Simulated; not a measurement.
# One shape, several levels: doublet SiO+

Aim: a comparison of 6 runs (UHF/STO-3G, U-revPBE/STO-3G, UHSE06/STO-3G, UPBE0/STO-3G, UCCSDT(Q)/STO-3G, UCCSD(T)/STO-3G) of doublet SiO+. 

Program for the calculation: unnamed code.

## (1) Starting point

SiO+: 2 atoms, total charge +1, spin state doublet. As SMILES of the parent species, `O=[Si]`. Geometry: relaxed at PBE0-D4/def2-TZVP. That shape belongs to the parent species and isn't relaxed for this state.

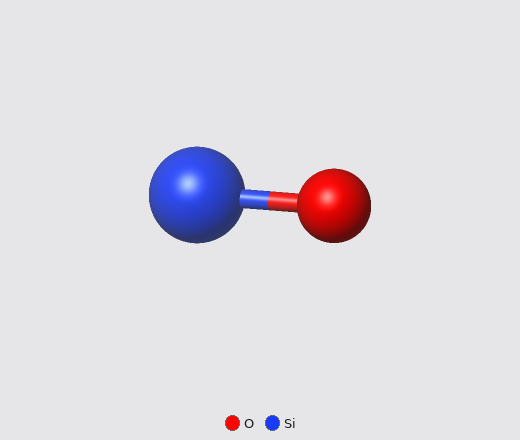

The structure, seen from a chosen angle (oxygen red, silicon blue).

## (2) A single-point energy at UHF/STO-3G (run 1)

in.yaml reads:

```yaml
crystal:
  periodic: [false, false, false]
  atoms:
    - symbol: O
      position_ang: [-0.640700, 0.231500, -0.324000]
    - symbol: Si
      position_ang: [0.640700, -0.231500, 0.324000]
basis:
  gaussian: {orbitals: STO-3G}
total_charge: 1
magnetization: {spin_polarized: true, initial_magnetization: 1}
hamiltonian: {xc: hf}
accuracy: high
```

Command:

```console
$ dft run in.yaml --threads 1 --pin off --max-ram 2610MiB --events-out events.jsonl --progress --plain --runs-dir runs
```

Output:

```text
Warning: RAYON_NUM_THREADS=1 ignored (pool sized by the plan → 1); use --threads N
Functional definition: HF
  name "HF"
  exchange = exact_x
  correlation = 0
224 factors; integrals over basis functions are off by at most 2.4e-8 eV
mean field evaluation 1: about -9759.0008 eV, gradient 3.5e1 eV
mean field evaluation 2: about -9759.0189 eV, gradient 3.5e1 eV
mean field evaluation 4: about -9771.9012 eV, gradient 9.9e0 eV
mean field evaluation 8: about -9773.3063 eV, gradient 5.1e-1 eV
mean field evaluation 16: about -9773.3111 eV, gradient 3.7e-5 eV
mean field evaluation 32: about -9773.7794 eV, gradient 8.0e-7 eV
mean field evaluation 64: about -9773.6533 eV, gradient 5.2e-1 eV
mean field evaluation 96: about -9768.7180 eV, gradient 4.5e0 eV
mean field evaluation 128: about -9770.7034 eV, gradient 6.3e0 eV
mean field evaluation 160: about -9767.1109 eV, gradient 6.0e0 eV
mean field -9773.77943595 eV, -359.1797693655 hartree, gradient 1.9e-8 eV, S^2 0.804141; 6 other end points of the search recorded, 0 dependent functions left out
reference -9773.77943595 eV, -359.1797693655 hartree; 11, 10 occupied and 3, 4 virtual orbitals, 224 factors
Total energy: -9773.77943595 eV, -359.1797693655 hartree
```

Run time: 0.2 s. Hardware: 1 thread of Arm Neoverse V1, shared host.

## (3) A single-point energy at U-revPBE/STO-3G (run 2)

molecule.yaml reads:

```yaml
crystal:
  periodic: [false, false, false]
  atoms:
    - {symbol: O, position_ang: [-0.640700, 0.231500, -0.324000]}
    - {symbol: Si, position_ang: [0.640700, -0.231500, 0.324000]}
basis:
  gaussian: {orbitals: STO-3G}
total_charge: 1
magnetization: {spin_polarized: true, initial_magnetization: 1}
hamiltonian: {xc: {name: revPBE}}
accuracy: high
```

Command:

```console
$ dft run molecule.yaml --threads 1 --pin off --max-ram 2610MiB --events-out events.jsonl --progress --plain --runs-dir runs
```

Output:

```text
Warning: RAYON_NUM_THREADS=1 ignored (pool sized by the plan → 1); use --threads N
Functional definition: revPBE
  name "revPBE"
  parameter kappa = 1.245
  parameter beta = 0.06672455060314922
  exchange = pbe_x(kappa = kappa, mu = beta*pi^2/3)
  correlation = pbe_c(beta = beta)
224 factors; integrals over basis functions are off by at most 2.4e-8 eV
mean field evaluation 1: about -9772.1726 eV, gradient 4.2e1 eV
mean field evaluation 2: about -9615.6087 eV, gradient 1.1e2 eV
mean field evaluation 4: about -9793.6840 eV, gradient 5.1e0 eV
mean field evaluation 8: about -9793.8271 eV, gradient 1.1e-1 eV
mean field evaluation 16: about -9793.8116 eV, gradient 1.7e-6 eV
mean field evaluation 32: about -9791.8926 eV, gradient 1.0e1 eV
mean field -9793.81162479 eV, -359.9159387271 hartree, gradient 8.9e-9 eV, S^2 0.752878; 5 other end points of the search recorded, 0 dependent functions left out
reference -9793.81162637 eV, -359.9159387850 hartree; 11, 10 occupied and 3, 4 virtual orbitals, 224 factors
Total energy: -9793.81162637 eV, -359.9159387850 hartree
```

Run time: 1.4 s. Hardware: 1 thread of Arm Neoverse V1, shared host; peak memory 0.098 GiB.

## (4) The energy at UHSE06/STO-3G (run 3)

input.yaml reads:

```yaml
crystal:
  periodic: [false, false, false]
  atoms:
    - {symbol: O, position_ang: [-0.640700, 0.231500, -0.324000]}
    - {symbol: Si, position_ang: [0.640700, -0.231500, 0.324000]}
basis:
  gaussian: {orbitals: STO-3G}
total_charge: 1
magnetization: {spin_polarized: true, initial_magnetization: 1}
hamiltonian: {xc: {name: HSE06}}
accuracy: high
```

Command:

```console
$ dft run input.yaml --threads 1 --pin off --max-ram 2610MiB --events-out events.jsonl --progress --plain --runs-dir runs
```

Output:

```text
Warning: RAYON_NUM_THREADS=1 ignored (pool sized by the plan → 1); use --threads N
Functional definition: HSE06
  name "HSE06"
  parameter a = 0.25
  parameter omega = 0.11/bohr
  exchange = pbe_x - a*pbe_x_sr(omega) + a*exact_x_sr(omega)
  correlation = pbe_c
224 factors; integrals over basis functions are off by at most 2.4e-8 eV
45 factors; integrals over basis functions are off by at most 1.4e-9 eV
mean field evaluation 1: about -9770.7068 eV, gradient 4.1e1 eV
mean field evaluation 2: about -9631.4702 eV, gradient 1.1e2 eV
mean field evaluation 4: about -9789.5526 eV, gradient 1.1e1 eV
mean field evaluation 8: about -9790.2405 eV, gradient 1.1e-1 eV
mean field evaluation 16: about -9790.2352 eV, gradient 5.8e-6 eV
mean field -9790.23516480 eV, -359.7845062466 hartree, gradient 1.0e-8 eV, S^2 0.758147; 1 other end points of the search recorded, 0 dependent functions left out
reference -9790.23516607 eV, -359.7845062932 hartree; 11, 10 occupied and 3, 4 virtual orbitals, 224 factors
Total energy: -9790.23516607 eV, -359.7845062932 hartree
```

Wall time 1.3 s (1 thread of Arm Neoverse V1, shared host); peak memory 0.1 GiB.

Runs 4 to 5 aren't shown in full; the table further down has their settings and results.

## (5) A single-point energy at UCCSD(T)/STO-3G (run 6)

run.yaml reads:

```yaml
crystal:
  periodic: [false, false, false]
  atoms:
    - {symbol: O, position_ang: [-0.640700, 0.231500, -0.324000]}
    - {symbol: Si, position_ang: [0.640700, -0.231500, 0.324000]}
basis:
  gaussian:
    orbitals: STO-3G
total_charge: 1
magnetization:
  spin_polarized: true
  initial_magnetization: 1
correlation:
  method: ccsd_t
  frozen_orbitals: {O: 1, Si: 5}
accuracy: high
scf:
  omitted_lower_state_checks: [cluster_reference, increment]
```

Command:

```console
$ dft run run.yaml --threads 1 --pin off --max-ram 2610MiB --events-out events.jsonl --progress --plain --runs-dir runs
```

Output:

```text
Warning: RAYON_NUM_THREADS=1 ignored (pool sized by the plan → 1); use --threads N
Functional definition: HF
  name "HF"
  exchange = exact_x
  correlation = 0
these checks for a lower state are left out or cut short: cluster_reference, increment
224 factors; integrals over basis functions are off by at most 2.4e-8 eV
mean field evaluation 1: about -9759.0008 eV, gradient 3.5e1 eV
mean field evaluation 2: about -9759.0189 eV, gradient 3.5e1 eV
mean field evaluation 4: about -9771.9012 eV, gradient 9.9e0 eV
mean field evaluation 8: about -9773.3063 eV, gradient 5.1e-1 eV
mean field evaluation 16: about -9773.3111 eV, gradient 3.7e-5 eV
mean field evaluation 32: about -9773.7794 eV, gradient 8.0e-7 eV
mean field evaluation 64: about -9769.2412 eV, gradient 3.1e-2 eV
mean field evaluation 96: about -9773.3111 eV, gradient 2.8e-2 eV
mean field evaluation 128: about -9773.7746 eV, gradient 1.1e-5 eV
mean field evaluation 160: about -9768.3953 eV, gradient 3.8e0 eV
mean field evaluation 192: about -9771.8808 eV, gradient 9.9e0 eV
mean field -9773.77943595 eV, -359.1797693655 hartree, gradient 1.9e-8 eV, S^2 0.804141; 15 other end points of the search recorded, 0 dependent functions left out
6 core orbitals not correlated: weight in the atoms' cores, before any rotation towards them, 1.000 or more for the frozen orbitals, at most 0.000 for the correlated occupied ones
reference -9773.77943595 eV, -359.1797693655 hartree; 5, 4 occupied and 3, 4 virtual orbitals, 224 factors
second order -1.48827221 eV of doubles, -0.00000000 eV of singles
cycle   1  -1.62827667 eV  change   -1.4e-1 eV  update   9.7e-2
cycle   2  -1.83593590 eV  change   -2.1e-1 eV  update   3.7e-2
cycle   3  -1.92292112 eV  change   -8.7e-2 eV  update   2.6e-2
cycle   4  -1.94327227 eV  change   -2.0e-2 eV  update   1.6e-2
cycle   5  -1.94759043 eV  change   -4.3e-3 eV  update   1.5e-2
cycle   6  -1.94349389 eV  change    4.1e-3 eV  update   1.5e-2
cycle   7  -1.92578723 eV  change    1.8e-2 eV  update   1.4e-2
cycle   8  -1.92872102 eV  change   -2.9e-3 eV  update   1.1e-2
cycle   9  -1.91568794 eV  change    1.3e-2 eV  update   1.0e-2
cycle  10  -1.90309190 eV  change    1.3e-2 eV  update   6.1e-3
cycle  11  -1.90179812 eV  change    1.3e-3 eV  update   3.7e-3
cycle  12  -1.90015969 eV  change    1.6e-3 eV  update   2.0e-3
cycle  13  -1.90221985 eV  change   -2.1e-3 eV  update   1.2e-3
cycle  14  -1.90204090 eV  change    1.8e-4 eV  update   6.1e-4
cycle  15  -1.90194363 eV  change    9.7e-5 eV  update   2.5e-4
cycle  16  -1.90212888 eV  change   -1.9e-4 eV  update   1.5e-4
cycle  17  -1.90214889 eV  change   -2.0e-5 eV  update   7.2e-5
cycle  18  -1.90207022 eV  change    7.9e-5 eV  update   4.0e-5
cycle  19  -1.90204679 eV  change    2.3e-5 eV  update   1.9e-5
cycle  20  -1.90204659 eV  change    2.0e-7 eV  update   9.9e-6
cycle  21  -1.90205942 eV  change   -1.3e-5 eV  update   5.8e-6
cycle  22  -1.90206168 eV  change   -2.3e-6 eV  update   3.4e-6
cycle  23  -1.90206372 eV  change   -2.0e-6 eV  update   1.5e-6
cycle  24  -1.90206336 eV  change    3.6e-7 eV  update   8.2e-7
cycle  25  -1.90206348 eV  change   -1.2e-7 eV  update   5.1e-7
cycle  26  -1.90206352 eV  change   -4.0e-8 eV  update   2.8e-7
cycle  27  -1.90206321 eV  change    3.1e-7 eV  update   1.8e-7
cycle  28  -1.90206300 eV  change    2.1e-7 eV  update   1.1e-7
cycle  29  -1.90206293 eV  change    6.7e-8 eV  update   6.8e-8
cycle  30  -1.90206292 eV  change    1.4e-8 eV  update   4.0e-8
cycle  31  -1.90206292 eV  change  -5.3e-11 eV  update   3.0e-8
cycle  32  -1.90206288 eV  change    4.1e-8 eV  update   2.3e-8
cycle  33  -1.90206287 eV  change    8.8e-9 eV  update   1.6e-8
cycle  34  -1.90206285 eV  change    1.6e-8 eV  update   1.0e-8
cycle  35  -1.90206285 eV  change   7.6e-10 eV  update   5.6e-9
cycle  36  -1.90206285 eV  change   2.2e-10 eV  update   2.9e-9
cycle  37  -1.90206285 eV  change    2.3e-9 eV  update   2.2e-9
cycle  38  -1.90206285 eV  change  -9.3e-10 eV  update   1.6e-9
cycle  39  -1.90206285 eV  change   -1.6e-9 eV  update  8.3e-10
cycle  40  -1.90206285 eV  change  -8.0e-10 eV  update  4.0e-10
perturbative correction -0.15396620 eV, -0.0056581535 hartree
Total energy: -9775.83546500 eV, -359.2553270395 hartree
Checks for a lower state left out: cluster_reference, increment
```

It took 0.52 s on 1 thread of Arm Neoverse V1, shared host.

## (6) The series

| run | level | frozen core orbitals | energy (Eh) | ⟨S²⟩ | wall time |
| --- | --- | --- | --- | --- | --- |
| 1 | UHF/STO-3G | – | -359.179769 | 0.804 | 0.2 s |
| 2 | U-revPBE/STO-3G | – | -359.915939 | 0.753 | 1.4 s |
| 3 | UHSE06/STO-3G | – | -359.784506 | 0.758 | 1.3 s |
| 4 | UPBE0/STO-3G | – | -359.792669 | 0.758 | 0.97 s |
| 5 | UCCSDT(Q)/STO-3G | 6 | -359.256401 | 0.804 | 2 s |
| 6 | UCCSD(T)/STO-3G | 6 | -359.255327 | 0.804 | 0.52 s |

## (7) Results

```
                                          quantity          value
                               run 6: total energy  -359.25533 Eh
run 6: correlation energy (6 core orbitals frozen)      -75.6 mEh
                             run 6: (T) correction      -5.66 mEh
          run 6: ⟨S²⟩ of the reference determinant          0.804
                              run 6: T1 diagnostic          0.075
```

**Reading.** Below the UHF energy at the same shape and in the same basis (STO-3G): UCCSDT(Q) -76.6 mEh; UCCSD(T) -75.6 mEh. Totals of different functionals can't be ranked against each other. In runs 5, 6 the T1 diagnostic is large, so a single reference may not serve. In runs 1, 2, 3, 4, 5, 6 the basis is minimal, so dipoles, gaps and forces are rough. All runs together took 6.4 s, the longest 2 s.
